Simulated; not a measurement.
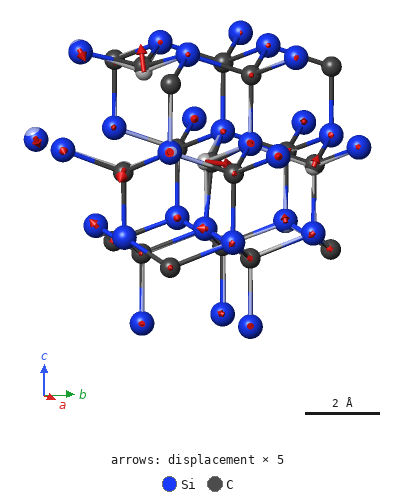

This is a relaxation of a defect cell of composition Si₄₇C₄₇ (cell charge −1). The starting structure is drawn faded, the final one solid; red arrows show the displacements, magnified 5 times.

A ball-and-stick model of the atoms within 5.0 Å of the atom that moves most (axes of the cell of the calculation (origin shifted)), seen slightly off an axis.

Level of theory: DFT, PBEsol, PAW, plane waves. Settings: plane-wave cutoff 420 eV; k-point mesh 1 × 1 × 1; collinear spin; atoms relaxed in a fixed cell; force threshold 0.03 eV/Å; at most 80 steps.

What happened in the run?

The energy falls by 2.016 eV per cell of the calculation in 3 geometry steps. Largest force component: 2.1 eV/Å at the start, 0.027 eV/Å at the end. A C atom moves most: 0.17 Å roughly along +b. By element the largest moves are C 0.17 Å, Si 0.08 Å. The lattice vectors keep their values. Near-neighbour distances that change, for instance: C–Si 1.802 → 1.899 Å, C–Si 1.894 → 1.800 Å, C–Si 1.921 → 1.827 Å, C–Si 1.885 → 1.811 Å. Bond angles that change, for instance: C–Si–C 107.5° → 115.2°, Si–C–Si 106.7° → 114.3°, Si–C–Si 108.9° → 114.2°. The run took 110 s on 7 threads of Arm Neoverse-V2, peak memory 2 GiB.

Limits of the set-up: the cell is charged, on a uniform background, and energies carry no finite-size correction.
